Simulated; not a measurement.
For Cf²⁺ in [Rn] 5f10, the spin moment of the 5f shell is fixed at a series of values. All numbers are computed, not measured: scalar-relativistic Kohn-Sham, PBE, spin-polarised, spherical densities, finite nucleus (the in-house radial solver). Wanted, and plotted below: the energy and the exchange splitting.

The energy falls with the moment, to −2.25 eV at M = 4 μB, the largest moment run, in line with Hund's first rule (at fractional spins the functional's fractional-spin error adds to the fall). A fit E = −I M²/4 gives an exchange integral I of about 0.56 eV, and the exchange splitting grows nearly in proportion to M, to 2.25 eV (0.56 eV per μB).

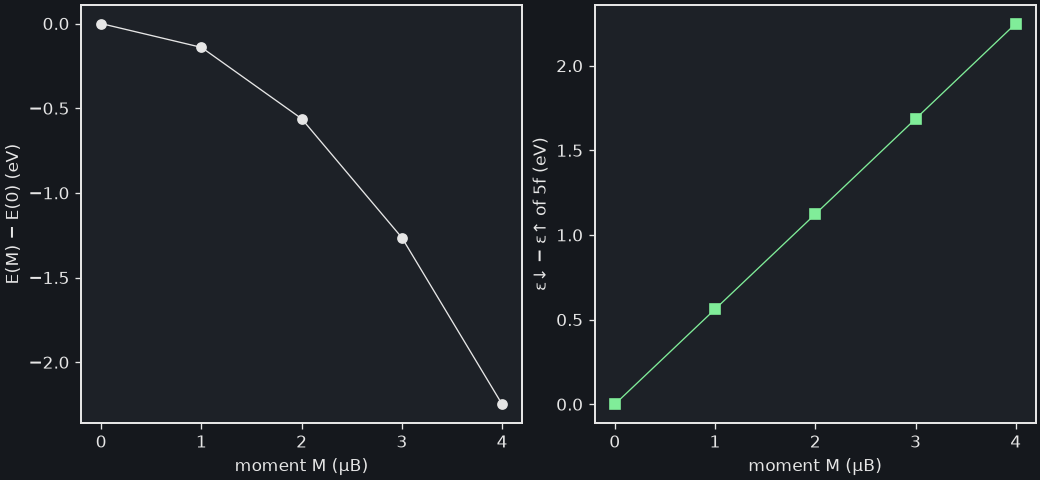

Run times: 5 timed runs behind this took 0.31 to 0.34 s of wall time each (median 0.32 s), on one thread (processor not recorded).
